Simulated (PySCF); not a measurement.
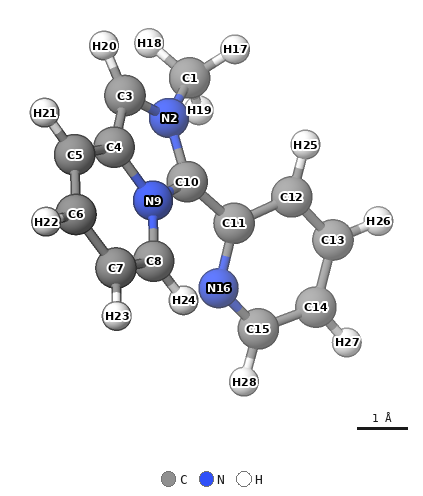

Figure 1. The input geometry (ball-and-stick view, seen at a tilt; atoms are numbered from 1 in the order of the input). Bond lengths as drawn: C–C 1.36 to 1.47 Å, C–H 1.09 to 1.10 Å and C–N 1.33 to 1.46 Å.

# C13H12N3 (charge +1): spin–spin coupling calculation

C13H12N3, charge +1, computed with PBE/pcJ-1 indirect spin-spin coupling, non-relativistic, gas phase (PySCF 2.14.0).

The geometry comes from this level: PBE0-D3(BJ)/def2-SVP. Figures and captions count atoms from 1; the log counts them from 0 in places.

Input file:
```
{"job": {"kind": "j", "xc": "PBE", "basis": "pcJ-1"}, "charge": 1, "multiplicity": 1}
C     -1.015614     2.848215    -0.014346
N      0.025771     1.846266    -0.186507
C      1.318379     2.168015    -0.470959
C      2.040443     0.991296    -0.492654
C      3.399113     0.668488    -0.732974
C      3.782382    -0.640818    -0.679243
C      2.824677    -1.654732    -0.377849
C      1.521847    -1.350753    -0.140821
N      1.125897    -0.027213    -0.204883
C     -0.112769     0.511448    -0.034947
C     -1.340920    -0.234501     0.256807
C     -2.583349     0.140170    -0.271469
C     -3.701577    -0.613841     0.076701
C     -3.540571    -1.709415     0.917564
C     -2.252791    -2.023360     1.359295
N     -1.183073    -1.306992     1.039928
H     -1.524741     3.046211    -0.967587
H     -0.548186     3.773323     0.342336
H     -1.741392     2.504177     0.731240
H      1.643308     3.192936    -0.623146
H      4.100912     1.472739    -0.956530
H      4.822035    -0.918538    -0.860425
H      3.129927    -2.700476    -0.322892
H      0.747184    -2.061392     0.138659
H     -2.680987     0.975404    -0.965069
H     -4.685459    -0.352133    -0.318564
H     -4.390949    -2.325378     1.215428
H     -2.081875    -2.894058     2.000576
```

The first line tells a small driver script what to run in PySCF; the rest is the geometry in Å.

Hardware: 8 threads of Intel Xeon (Sapphire Rapids), 64 GiB of memory available, shared host.

The program's output:
```
coarse grid: 24744 points
cycle   1  E = -665.5808877633  dE =  2.779e+00  |g| = 7.333e-01  |ddm| = 5.295e+00
cycle   2  E = -664.9138656372  dE =  6.670e-01  |g| = 1.733e+00  |ddm| = 2.220e+00
cycle   3  E = -665.6748132637  dE = -7.609e-01  |g| = 3.665e-01  |ddm| = 1.837e+00
cycle   4  E = -665.7038254294  dE = -2.901e-02  |g| = 1.938e-01  |ddm| = 5.485e-01
cycle   5  E = -665.7113690627  dE = -7.544e-03  |g| = 9.738e-02  |ddm| = 2.409e-01
cycle   6  E = -665.7135575511  dE = -2.188e-03  |g| = 3.006e-02  |ddm| = 1.047e-01
cycle   7  E = -665.7137829976  dE = -2.254e-04  |g| = 1.085e-02  |ddm| = 3.680e-02
cycle   8  E = -665.7138124470  dE = -2.945e-05  |g| = 2.605e-03  |ddm| = 1.080e-02
cycle   9  E = -665.7138139052  dE = -1.458e-06  |g| = 1.224e-03  |ddm| = 3.279e-03
final grid: 243144 points
cycle  10  E = -665.8443319632  dE = -4.012e-04  |g| = 1.688e-02  |ddm| = 8.007e-02
cycle  11  E = -665.8442675886  dE =  6.437e-05  |g| = 2.332e-02  |ddm| = 3.592e-02
cycle  12  E = -665.8443982938  dE = -1.307e-04  |g| = 5.552e-03  |ddm| = 2.259e-02
cycle  13  E = -665.8444047995  dE = -6.506e-06  |g| = 2.099e-03  |ddm| = 5.928e-03
cycle  14  E = -665.8444054516  dE = -6.521e-07  |g| = 1.339e-03  |ddm| = 2.699e-03
cycle  15  E = -665.8444058950  dE = -4.434e-07  |g| = 3.169e-04  |ddm| = 1.427e-03
cycle  16  E = -665.8444059180  dE = -2.304e-08  |g| = 1.382e-04  |ddm| = 3.815e-04
cycle  17  E = -665.8444059224  dE = -4.407e-09  |g| = 2.542e-05  |ddm| = 1.169e-04
cycle  18  E = -665.8444059225  dE = -1.285e-10  |g| = 1.092e-05  |ddm| = 3.610e-05
```

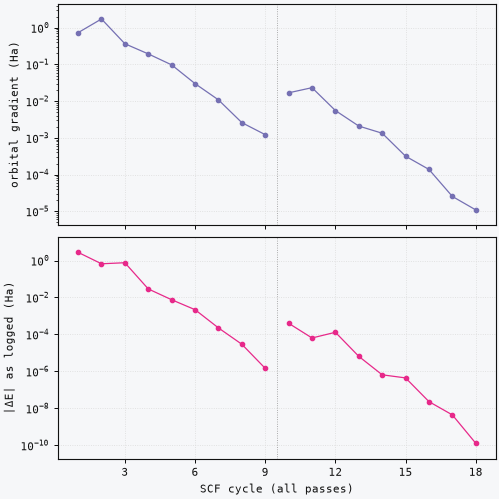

Figure 2. Convergence of the self-consistent field: orbital gradient and size of the energy change against the SCF cycle. The dotted line marks the change from a coarse to the final integration grid. The first 9 cycles use a coarse grid, the final grid takes over at cycle 10, and the field converges after 18 cycles in all.

```
converged SCF energy = -665.8444059225

Indirect spin-spin couplings (Hz)
  i      j    bonds     total        FC       PSO       DSO        SD
  0 C   16 H    1    139.588   138.477     0.329     0.782         -
  0 C   17 H    1    137.556   136.475     0.320     0.761         -
  0 C   18 H    1    138.149   137.093     0.233     0.824         -
  0 C   19 H    3      3.025     3.065    -0.071     0.031         -
  0 C   24 H    5      1.010     0.987    -0.419     0.443         -
  1 N   16 H    2      0.879     0.955    -0.039    -0.036         -
  1 N   17 H    2      0.638     0.680    -0.002    -0.039         -
  1 N   18 H    2      1.076     1.156    -0.029    -0.051         -
  1 N   19 H    2     -3.752    -4.289     0.468     0.069         -
  1 N   20 H    4      0.159     0.173    -0.104     0.090         -
  1 N   21 H    5     -0.258    -0.278    -0.088     0.109         -
  2 C   16 H    3      0.762     0.880     0.029    -0.147         -
  2 C   17 H    3      4.724     4.859    -0.330     0.195         -
  2 C   18 H    3      6.513     6.604     0.307    -0.398         -
  2 C   19 H    1    200.608   199.688    -0.195     1.114         -
  2 C   20 H    3      2.382     2.551    -0.257     0.088         -
  2 C   21 H    4      0.898     0.804     0.374    -0.280         -
  2 C   22 H    5      0.421     0.440     0.308    -0.326         -
  3 C   16 H    4     -0.599    -0.563     0.193    -0.229         -
  3 C   17 H    4     -0.170    -0.164     0.181    -0.187         -
  3 C   18 H    4      0.328     0.377     0.230    -0.279         -
  3 C   19 H    2     12.110    12.967    -0.629    -0.228         -
  3 C   20 H    2      8.808     9.567    -0.711    -0.048         -
  3 C   21 H    3      9.023     9.092     0.300    -0.369         -
  3 C   22 H    4     -0.563    -0.538     0.311    -0.336         -
  3 C   23 H    3      4.866     4.983     0.285    -0.403         -
  4 C   18 H    5      0.208     0.222     0.212    -0.227         -
  4 C   19 H    3      1.133     1.262    -0.098    -0.031         -
  4 C   20 H    1    169.389   168.462     0.007     0.920         -
  4 C   21 H    2      2.196     3.573    -1.049    -0.328         -
  4 C   22 H    3      7.558     7.638     0.388    -0.467         -
  4 C   23 H    4     -1.251    -1.221     0.352    -0.382         -
  5 C   16 H    6     -0.176    -0.147     0.153    -0.183         -
  5 C   19 H    4     -0.522    -0.565     0.294    -0.251         -
  5 C   20 H    2     -0.056     1.356    -1.052    -0.360         -
  5 C   21 H    1    167.665   166.920    -0.096     0.841         -
  5 C   22 H    2      1.477     2.331    -0.577    -0.278         -
  5 C   23 H    3      6.877     6.982     0.320    -0.425         -
  6 C   16 H    6      0.203     0.235     0.163    -0.194         -
  6 C   19 H    5      0.275     0.322     0.238    -0.285         -
  6 C   20 H    3      8.094     8.197     0.356    -0.459         -
  6 C   21 H    2      2.741     3.583    -0.578    -0.264         -
  6 C   22 H    1    167.952   167.082    -0.008     0.879         -
  6 C   23 H    2      4.426     5.507    -0.765    -0.316         -
  7 C   16 H    5     -0.269    -0.242     0.192    -0.218         -
  7 C   17 H    5      0.184     0.206     0.233    -0.256         -
  7 C   19 H    4      0.397     0.502     0.281    -0.386         -
  7 C   20 H    4     -1.161    -1.133     0.367    -0.396         -
  7 C   21 H    3      6.925     6.946     0.419    -0.441         -
  7 C   22 H    2      7.840     9.235    -1.174    -0.221         -
  7 C   23 H    1    192.394   191.638    -0.410     1.166         -
  7 C   24 H    5      0.163     0.182     0.115    -0.134         -
  7 C   27 H    6      0.152     0.155    -0.039     0.036         -
  8 N   18 H    4      0.153     0.128    -0.052     0.077         -
  8 N   19 H    3     -4.053    -4.102    -0.127     0.176         -
  8 N   20 H    3     -3.581    -3.625    -0.097     0.142         -
  8 N   21 H    4      0.432     0.440    -0.132     0.124         -
  8 N   22 H    3     -6.152    -6.235    -0.059     0.142         -
  8 N   23 H    2     -2.997    -3.407     0.450    -0.040         -
  8 N   25 H    5     -0.194    -0.204    -0.065     0.075         -
  9 C   16 H    3      1.123     1.229    -0.035    -0.070         -
  9 C   17 H    3      6.054     6.130     0.269    -0.345         -
  9 C   18 H    3      2.914     3.074    -0.433     0.273         -
  9 C   19 H    3      5.263     5.326     0.434    -0.498         -
  9 C   22 H    4      1.446     1.357     0.350    -0.262         -
  9 C   23 H    3      1.807     2.011    -0.467     0.263         -
  9 C   24 H    3      2.112     2.118    -0.326     0.320         -
  9 C   25 H    4      1.622     1.615     0.192    -0.185         -
  9 C   26 H    5      0.883     0.893     0.216    -0.226         -
  9 C   27 H    4     -0.333    -0.351     0.214    -0.197         -
 10 C   16 H    4     -0.525    -0.455    -0.130     0.059         -
 10 C   17 H    4     -0.244    -0.218     0.157    -0.183         -
 10 C   19 H    4      1.097     1.118     0.265    -0.285         -
 10 C   20 H    5      0.413     0.430     0.196    -0.213         -
 10 C   24 H    2      3.770     4.812    -1.000    -0.043         -
 10 C   25 H    3      7.446     7.542     0.272    -0.368         -
 10 C   26 H    4     -0.711    -0.777     0.421    -0.355         -
 10 C   27 H    3     12.453    12.650     0.283    -0.480         -
 11 C   16 H    5      0.435     0.469    -0.296     0.262         -
 11 C   17 H    5      0.823     0.823     0.163    -0.163         -
 11 C   18 H    5      0.945     0.855    -0.433     0.523         -
 11 C   19 H    5     -0.174    -0.162     0.177    -0.189         -
 11 C   24 H    1    157.541   156.586    -0.107     1.062         -
 11 C   25 H    2      2.577     3.739    -0.894    -0.268         -
 11 C   26 H    3      6.742     6.792     0.412    -0.462         -
 11 C   27 H    4     -1.449    -1.429     0.399    -0.419         -
 12 C   18 H    6      0.177     0.120    -0.069     0.126         -
 12 C   24 H    2      0.491     1.736    -1.005    -0.241         -
 12 C   25 H    1    163.866   163.200    -0.185     0.851         -
 12 C   26 H    2      2.052     3.271    -0.882    -0.337         -
 12 C   27 H    3      5.921     6.003     0.403    -0.485         -
 13 C   24 H    3      5.481     5.527     0.402    -0.448         -
 13 C   25 H    2      1.409     2.616    -0.878    -0.329         -
 13 C   26 H    1    165.032   164.392    -0.203     0.843         -
 13 C   27 H    2      9.352    10.359    -0.702    -0.304         -
 14 C   19 H    6      0.150     0.170     0.209    -0.228         -
 14 C   24 H    4     -0.244    -0.304     0.463    -0.403         -
 14 C   25 H    3      6.778     6.837     0.408    -0.467         -
 14 C   26 H    2      4.696     5.887    -0.924    -0.267         -
 14 C   27 H    1    180.666   180.106    -0.412     0.972         -
 15 N   22 H    6     -0.199    -0.195     0.000    -0.004         -
 15 N   23 H    5      1.200     1.241     0.320    -0.361         -
 15 N   24 H    3     -0.066    -0.200    -0.050     0.184         -
 15 N   25 H    4     -0.253    -0.230    -0.197     0.173         -
 15 N   26 H    3     -1.381    -1.367    -0.213     0.199         -
 15 N   27 H    2    -13.286   -14.421     1.047     0.088         -
 16 H   17 H    2    -13.773   -13.820     2.367    -2.320         -
 16 H   18 H    2    -12.980   -13.053     2.261    -2.188         -
 16 H   19 H    4     -0.714    -0.631     0.189    -0.272         -
 16 H   20 H    6     -0.180    -0.139     0.555    -0.596         -
 16 H   22 H    7     -0.279    -0.221     0.719    -0.777         -
 17 H   18 H    2    -13.765   -13.776     2.206    -2.196         -
 17 H   19 H    4     -0.303    -0.344    -1.566     1.607         -
 17 H   24 H    6      0.355     0.343     0.688    -0.676         -
 18 H   19 H    4     -0.244    -0.158     1.340    -1.425         -
 18 H   24 H    6      0.331     0.214    -1.869     1.987         -
 19 H   20 H    4     -0.307    -0.309    -0.671     0.673         -
 19 H   21 H    5      0.281     0.326     0.867    -0.912         -
 19 H   22 H    6     -0.166    -0.092     1.130    -1.204         -
 19 H   23 H    5      0.884     0.986     1.386    -1.488         -
 20 H   21 H    3      9.569     9.835     0.167    -0.433         -
 20 H   22 H    4      1.014     1.122     1.646    -1.755         -
 20 H   23 H    5      1.072     1.170     1.598    -1.696         -
 21 H   22 H    3      7.281     7.427     0.189    -0.335         -
 21 H   23 H    4      0.848     0.935     1.544    -1.631         -
 22 H   23 H    3      7.996     8.171    -0.004    -0.171         -
 24 H   25 H    3      8.393     8.599    -0.074    -0.132         -
 24 H   26 H    4      0.794     0.898     1.597    -1.701         -
 24 H   27 H    5      0.934     1.044     1.664    -1.773         -
 25 H   26 H    3      8.092     8.314     0.241    -0.463         -
 25 H   27 H    4      1.701     1.809     1.695    -1.803         -
 26 H   27 H    3      4.903     5.077     0.187    -0.361         -
```

Summary:

```tsv
quantity	value
outcome	converged
total energy	−665.844406 hartree
HOMO	−9.19 eV
LUMO	−6.28 eV
wall time	2 min (CPU time 6.9 min)
peak memory	6.1 GiB
```
